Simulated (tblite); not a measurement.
# Geometry relaxation of C6H4

C6H4 (benzyne), SMILES c1ccccc#1, computed with IPEA1-xTB, R-SCC, GBSA solvent thf (tblite 0.8.0).

The geometry comes from this level: GFN2-xTB.

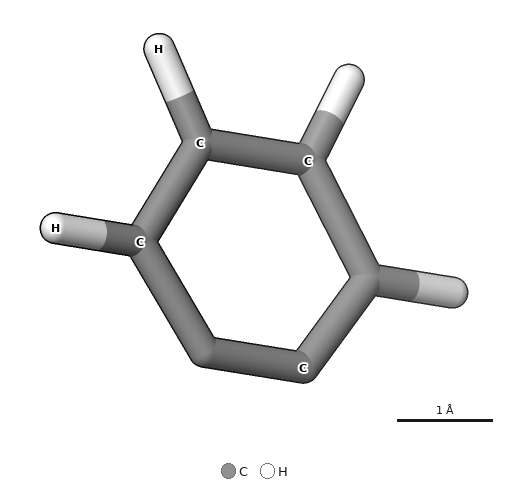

Figure 1. The input geometry (stick view, seen at a tilt). Bond lengths as drawn: C–C 1.27 to 1.41 Å and C–H 1.08 Å.

**Input (xtb_job.py)**
```python
import json
import numpy as np
from ase.io.zmatrix import parse_zmatrix
from tblite.ase import TBLite
from ase.units import kcal, mol as mol_
from ase.units import Debye
from ase.optimize import LBFGS
from ase.vibrations import Vibrations
from ase.thermochemistry import IdealGasThermo

molecule = parse_zmatrix("""
C
C 1 1.359762
C 2 1.406282 1 108.86459
C 3 1.3914 2 123.29855 1 -0.00584
C 4 1.405955 3 123.30325 2 -0.00759
C 1 1.269398 2 127.93536 3 0.01727
H 2 1.07728 1 127.84832 6 -179.98317
H 3 1.080245 4 118.81664 5 179.91379
H 4 1.080184 3 118.78638 8 -0.05622
H 5 1.077376 6 127.742 1 179.99187
""")
start = molecule.get_positions()

molecule.calc = TBLite(
    method="IPEA1-xTB",
    accuracy=0.1,
    solvation=("gbsa", "thf"),
    verbosity=0,
)
opt = LBFGS(molecule, trajectory="opt.traj", logfile="-")
done = opt.run(fmax=0.005, steps=300)
print("converged:", done, "after", opt.nsteps, "steps")
print("Final positions (angstrom):")
for a in molecule:
    print(f"{a.symbol:<2} {a.x:12.6f} {a.y:12.6f} {a.z:12.6f}")
print(f"Energy: {molecule.get_potential_energy() / (kcal / mol_):.6f} kcal/mol")
print(f"Dipole: {np.linalg.norm(molecule.get_dipole_moment()) / Debye:.4f} D")
print("Charges:", np.round(molecule.get_charges(), 4))
vib = Vibrations(molecule, delta=0.01, nfree=2)
vib.run()
vib.summary()
nvib = 3 * len(molecule) - 6
keep = np.sort(np.argsort(np.abs(vib.get_energies()))[-nvib:])  # drop translations and rotations, keep imaginary modes
hnu = vib.get_energies()[keep]
thermo = IdealGasThermo(vib_energies=hnu, potentialenergy=molecule.get_potential_energy(), atoms=molecule, geometry="nonlinear",
                        symmetrynumber=2, spin=0.0, ignore_imag_modes=True)
G = thermo.get_gibbs_energy(temperature=700.0, pressure=100000.0)
H, S = thermo.get_enthalpy(700.0, verbose=False), thermo.get_entropy(700.0, 100000.0, verbose=False)
json.dump(dict(energy=molecule.get_potential_energy(), forces=molecule.get_forces().tolist(), dipole=molecule.get_dipole_moment().tolist(), charges=molecule.get_charges().tolist(),
               symbols=molecule.get_chemical_symbols(), start=start.tolist(), final=molecule.positions.tolist(), success=bool(done), hnu=[[e.real, e.imag] for e in hnu], G=G, H=H, S=S, zpe=thermo.get_ZPE_correction()), open("results.json", "w"))
```

Machine: 1 thread of Intel Xeon (Granite Rapids), 128 GiB of memory available, shared host.

Run as:
```bash
python xtb_job.py
```

**The program's output**
```
Step     Time          Energy          fmax
LBFGS:    0 17:47:38     -448.866894        0.287760
LBFGS:    1 17:47:38     -448.867418        0.440699
LBFGS:    2 17:47:38     -448.869233        0.087637
LBFGS:    3 17:47:38     -448.869446        0.070370
LBFGS:    4 17:47:38     -448.869587        0.019639
LBFGS:    5 17:47:38     -448.869624        0.017472
LBFGS:    6 17:47:38     -448.869669        0.020753
LBFGS:    7 17:47:38     -448.869696        0.011817
LBFGS:    8 17:47:38     -448.869704        0.005943
LBFGS:    9 17:47:38     -448.869705        0.005359
LBFGS:   10 17:47:38     -448.869706        0.004346
converged: True after 10 steps
Final positions (angstrom):
C     -0.004090    -0.003133     0.000029
C      1.358500    -0.002066    -0.000096
C      1.818303     1.331648    -0.000394
C      0.963039     2.433326    -0.000459
C     -0.443018     2.318345    -0.000411
C     -0.781688     0.998553    -0.000124
H      2.019127    -0.850972    -0.000007
H      2.887905     1.497542    -0.000690
H      1.388701     3.428515    -0.000480
H     -1.101810     3.168695    -0.000651
Energy: -10351.181412 kcal/mol
Dipole: 2.0828 D
Charges: [-0.0476 -0.0143 -0.0265 -0.0265 -0.0143 -0.0476  0.0302  0.0582  0.0582
  0.0302]
---------------------
  #    meV     cm^-1
---------------------
  0    4.1i     33.2i
  1    2.6i     20.9i
  2    0.0i      0.0i
  3    0.0i      0.0i
  4    0.0       0.0
  5    2.6      20.8
  6   49.1     395.9
  7   54.9     442.5
  8   60.9     491.3
  9   76.2     614.8
 10   81.7     659.2
 11  102.9     830.1
 12  108.9     878.2
 13  117.7     949.3
 14  119.3     962.4
 15  122.5     987.7
 16  139.7    1126.4
 17  151.5    1222.2
 18  156.3    1260.5
 19  156.9    1265.2
 20  169.0    1363.4
 21  171.0    1379.2
 22  192.4    1551.8
 23  198.1    1597.5
 24  202.7    1635.1
 25  260.4    2100.4
 26  446.0    3597.3
 27  447.4    3608.6
 28  454.5    3666.1
 29  454.9    3669.1
---------------------
Zero-point energy: 2.249 eV
Enthalpy components at T = 700.00 K:
===============================
Enthalpy components at T = 700.00 K:
===============================
E_pot               -448.870 eV
E_ZPE                  2.247 eV
Cv_trans (0->T)        0.090 eV
Cv_rot (0->T)          0.090 eV
Cv_vib (0->T)          0.374 eV
-------------------------------
U                   -446.067 eV
===============================
(C_v -> C_p)           0.060 eV
-------------------------------
H                   -446.007 eV
===============================

Entropy components at T = 700.00 K and P = 100000.0 Pa:
=================================================
{"":15s}{"S":13s}     {"T*S:13s}
S_trans (1 bar)    0.0018720 eV/K        1.310 eV
S_rot              0.0011484 eV/K        0.804 eV
S_elec             0.0000000 eV/K        0.000 eV
S_vib              0.0008452 eV/K        0.592 eV
S (1 bar -> P)    -0.0000000 eV/K       -0.000 eV
-------------------------------------------------
S                  0.0038657 eV/K        2.706 eV
=================================================

Free energy components at T = 700.00 K and P = 100000.0 Pa:
=======================
    H       -446.007 eV
 -T*S         -2.706 eV
-----------------------
    G       -448.713 eV
=======================
```

**Trajectory as extended XYZ (Å, eV, eV/Å), 11 frames, from step=0 to step=10**
```
10
Properties=species:S:1:pos:R:3:forces:R:3 step=0 energy=-448.86689
C     0.0000    0.0000    0.0000   -0.2691   0.0420  -0.0002
C     1.3598    0.0000    0.0000    0.0956  -0.2577   0.0007
C     1.8145    1.3307    0.0000    0.1560   0.0489  -0.0042
C     0.9609    2.4296   -0.0001    0.0977   0.1364  -0.0019
C    -0.4406    2.3185   -0.0004   -0.2436   0.1532   0.0004
C    -0.7804    1.0012   -0.0003   -0.0027  -0.2560   0.0012
H     2.0208   -0.8507    0.0000   -0.0335   0.0573  -0.0002
H     2.8813    1.5001   -0.0012    0.1161   0.0072   0.0032
H     1.3895    3.4211   -0.0005    0.0357   0.1157   0.0006
H    -1.1009    3.1698   -0.0008    0.0477  -0.0471   0.0003
10
Properties=species:S:1:pos:R:3:forces:R:3 step=1 energy=-448.86742
C    -0.0038    0.0006    0.0000    0.3071  -0.3161   0.0001
C     1.3611   -0.0037    0.0000   -0.2138   0.1544   0.0002
C     1.8167    1.3314   -0.0001   -0.0185  -0.1257  -0.0033
C     0.9624    2.4316   -0.0001   -0.1319   0.0118  -0.0019
C    -0.4441    2.3207   -0.0004    0.1040  -0.2337   0.0004
C    -0.7804    0.9975   -0.0003   -0.2116   0.3726   0.0010
H     2.0203   -0.8498    0.0000    0.0731  -0.1074  -0.0001
H     2.8830    1.5002   -0.0012    0.1375   0.0100   0.0029
H     1.3901    3.4228   -0.0005    0.0433   0.1332   0.0005
H    -1.1002    3.1692   -0.0008   -0.0892   0.1009   0.0003
10
Properties=species:S:1:pos:R:3:forces:R:3 step=2 energy=-448.86923
C    -0.0025   -0.0017    0.0000   -0.0729   0.0356   0.0000
C     1.3598   -0.0035    0.0000   -0.0544   0.0582  -0.0001
C     1.8172    1.3307   -0.0001   -0.0378   0.0207  -0.0027
C     0.9617    2.4322   -0.0002    0.0060  -0.0398  -0.0018
C    -0.4442    2.3194   -0.0004    0.0519  -0.0595   0.0002
C    -0.7821    0.9994   -0.0003    0.0336  -0.0809   0.0010
H     2.0207   -0.8505    0.0000    0.0298  -0.0530  -0.0001
H     2.8845    1.5003   -0.0011    0.0785  -0.0054   0.0027
H     1.3905    3.4243   -0.0005    0.0131   0.0777   0.0004
H    -1.1007    3.1698   -0.0008   -0.0478   0.0465   0.0004
10
Properties=species:S:1:pos:R:3:forces:R:3 step=3 energy=-448.86945
C    -0.0033   -0.0017    0.0000   -0.0165  -0.0503   0.0001
C     1.3588   -0.0027    0.0000    0.0393  -0.0520  -0.0003
C     1.8167    1.3308   -0.0001    0.0632   0.0159  -0.0022
C     0.9617    2.4318   -0.0002    0.0357   0.0606  -0.0017
C    -0.4435    2.3184   -0.0004   -0.0438   0.0519   0.0000
C    -0.7820    0.9986   -0.0003   -0.0380   0.0007   0.0009
H     2.0212   -0.8513    0.0000   -0.0350   0.0286   0.0000
H     2.8860    1.5003   -0.0011   -0.0028  -0.0186   0.0024
H     1.3908    3.4257   -0.0005   -0.0197   0.0022   0.0003
H    -1.1015    3.1706   -0.0008    0.0178  -0.0391   0.0005
10
Properties=species:S:1:pos:R:3:forces:R:3 step=4 energy=-448.86959
C    -0.0036   -0.0023    0.0000   -0.0098  -0.0090   0.0002
C     1.3589   -0.0031    0.0000    0.0022   0.0025  -0.0005
C     1.8174    1.3309   -0.0002    0.0140   0.0075  -0.0018
C     0.9620    2.4324   -0.0002    0.0122   0.0127  -0.0016
C    -0.4439    2.3186   -0.0004    0.0019   0.0041   0.0000
C    -0.7824    0.9985   -0.0002    0.0018  -0.0046   0.0008
H     2.0210   -0.8512    0.0000   -0.0174   0.0059   0.0000
H     2.8864    1.5001   -0.0010    0.0084  -0.0163   0.0022
H     1.3907    3.4261   -0.0004   -0.0137   0.0140   0.0002
H    -1.1015    3.1703   -0.0008    0.0004  -0.0168   0.0005
10
Properties=species:S:1:pos:R:3:forces:R:3 step=5 energy=-448.86962
C    -0.0039   -0.0026    0.0000   -0.0003   0.0007   0.0002
C     1.3589   -0.0030    0.0000   -0.0056   0.0133  -0.0006
C     1.8177    1.3311   -0.0002   -0.0011   0.0044  -0.0013
C     0.9623    2.4327   -0.0003    0.0041  -0.0011  -0.0014
C    -0.4439    2.3186   -0.0004    0.0124  -0.0063  -0.0001
C    -0.7825    0.9984   -0.0002    0.0109   0.0010   0.0007
H     2.0207   -0.8512    0.0000   -0.0131   0.0024   0.0000
H     2.8868    1.4997   -0.0010    0.0072  -0.0149   0.0019
H     1.3905    3.4267   -0.0004   -0.0125   0.0122   0.0000
H    -1.1015    3.1701   -0.0008   -0.0021  -0.0117   0.0005
10
Properties=species:S:1:pos:R:3:forces:R:3 step=6 energy=-448.86967
C    -0.0042   -0.0031    0.0000    0.0087   0.0092   0.0002
C     1.3587   -0.0027    0.0000   -0.0102   0.0181  -0.0007
C     1.8181    1.3314   -0.0003   -0.0101  -0.0015  -0.0004
C     0.9627    2.4331   -0.0003   -0.0041  -0.0085  -0.0009
C    -0.4436    2.3185   -0.0004    0.0159  -0.0123  -0.0002
C    -0.7824    0.9983   -0.0002    0.0160   0.0061   0.0004
H     2.0200   -0.8511    0.0000   -0.0052  -0.0017   0.0000
H     2.8875    1.4990   -0.0009    0.0022  -0.0112   0.0013
H     1.3899    3.4276   -0.0004   -0.0098   0.0061  -0.0003
H    -1.1017    3.1695   -0.0007   -0.0033  -0.0040   0.0006
10
Properties=species:S:1:pos:R:3:forces:R:3 step=7 energy=-448.86970
C    -0.0043   -0.0033    0.0000    0.0088   0.0073   0.0001
C     1.3585   -0.0023   -0.0001   -0.0041   0.0088  -0.0006
C     1.8184    1.3316   -0.0004   -0.0115  -0.0011   0.0002
C     0.9630    2.4334   -0.0004   -0.0050  -0.0105  -0.0004
C    -0.4433    2.3183   -0.0004    0.0093  -0.0065  -0.0002
C    -0.7821    0.9983   -0.0001    0.0096   0.0068   0.0002
H     2.0193   -0.8510    0.0000    0.0004  -0.0024   0.0000
H     2.8879    1.4982   -0.0008    0.0005  -0.0067   0.0008
H     1.3893    3.4283   -0.0004   -0.0055   0.0030  -0.0005
H    -1.1018    3.1689   -0.0007   -0.0025   0.0014   0.0005
10
Properties=species:S:1:pos:R:3:forces:R:3 step=8 energy=-448.86970
C    -0.0042   -0.0033    0.0000    0.0041   0.0043   0.0001
C     1.3584   -0.0021   -0.0001   -0.0020   0.0019  -0.0004
C     1.8184    1.3317   -0.0004   -0.0012  -0.0032   0.0003
C     0.9631    2.4334   -0.0004   -0.0026   0.0003  -0.0001
C    -0.4430    2.3183   -0.0004    0.0009  -0.0009  -0.0002
C    -0.7818    0.9985   -0.0001    0.0038   0.0017   0.0000
H     2.0191   -0.8509    0.0000    0.0036  -0.0031  -0.0001
H     2.8880    1.4978   -0.0007   -0.0015  -0.0041   0.0005
H     1.3889    3.4285   -0.0004   -0.0037  -0.0004  -0.0006
H    -1.1018    3.1686   -0.0007   -0.0013   0.0034   0.0005
10
Properties=species:S:1:pos:R:3:forces:R:3 step=9 energy=-448.86971
C    -0.0042   -0.0032    0.0000    0.0004   0.0000   0.0000
C     1.3584   -0.0020   -0.0001    0.0038  -0.0038  -0.0003
C     1.8184    1.3317   -0.0004   -0.0015   0.0009   0.0002
C     0.9631    2.4334   -0.0005   -0.0001  -0.0018  -0.0001
C    -0.4430    2.3183   -0.0004   -0.0016   0.0024  -0.0001
C    -0.7817    0.9985   -0.0001   -0.0010   0.0016   0.0000
H     2.0191   -0.8509    0.0000    0.0019  -0.0008  -0.0001
H     2.8879    1.4976   -0.0007    0.0006  -0.0030   0.0005
H     1.3888    3.4285   -0.0005   -0.0020   0.0017  -0.0006
H    -1.1018    3.1686   -0.0007   -0.0006   0.0026   0.0004
10
Properties=species:S:1:pos:R:3:forces:R:3 step=10 energy=-448.86971
C    -0.0041   -0.0031    0.0000   -0.0006  -0.0005  -0.0001
C     1.3585   -0.0021   -0.0001    0.0017  -0.0029  -0.0001
C     1.8183    1.3317   -0.0004    0.0019  -0.0001   0.0001
C     0.9630    2.4333   -0.0005    0.0008   0.0019  -0.0001
C    -0.4430    2.3184   -0.0004   -0.0028   0.0033   0.0000
C    -0.7817    0.9986   -0.0001   -0.0016  -0.0009   0.0000
H     2.0191   -0.8510    0.0000    0.0019  -0.0008  -0.0001
H     2.8879    1.4975   -0.0007    0.0002  -0.0022   0.0005
H     1.3887    3.4285   -0.0005   -0.0017   0.0007  -0.0005
H    -1.1018    3.1687   -0.0006    0.0002   0.0016   0.0004
```

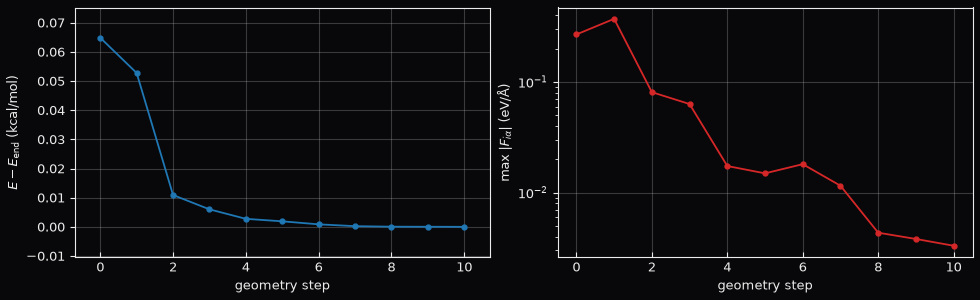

Figure 2. Progress of the relaxation, step by step (steps are counted from 0). The largest moves after the best rigid fit, 0.007 Å, are those of H8 and H9. Largest moves by element: H 0.007 Å, C 0.005 Å. Among the contacts that change: C2–C3 1.406 → 1.411 Å. After 10 geometry steps the energy has fallen by 0.06 kcal/mol. Largest force component: 0.27 eV/Å at the start, 0.0033 eV/Å at the end. (Atoms are counted from 1 in the order of the input.)

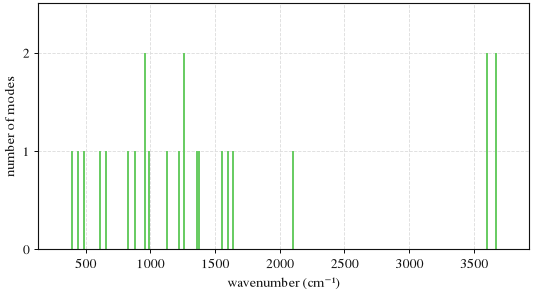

Figure 3. Harmonic vibrational wavenumbers from the force constants; neighbouring modes closer than 15 cm⁻¹ are counted in one stick. 24 modes from 396 to 3669 cm⁻¹, none imaginary.

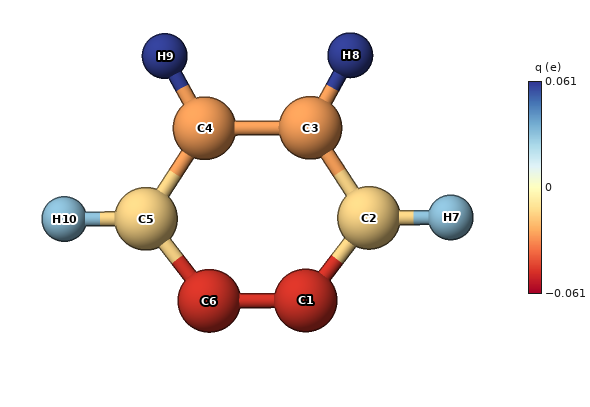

Figure 4. Mulliken charges, as the colour of each atom (ball-and-stick view, seen on its broad side; atoms are numbered from 1 in the order of the input). By element: C −0.05 to −0.01 and H +0.03 to +0.06 e.

**Results in brief**

- outcome: converged
- total energy: −16.495657 hartree
- largest force: 0.004 eV/Å
- zero-point energy: 0.082593 hartree
- dipole moment: 2.08 D
- wavenumbers, lowest and highest: 396 and 3669 cm⁻¹
- wall time: 0.98 s
- peak memory: 0.12 GiB
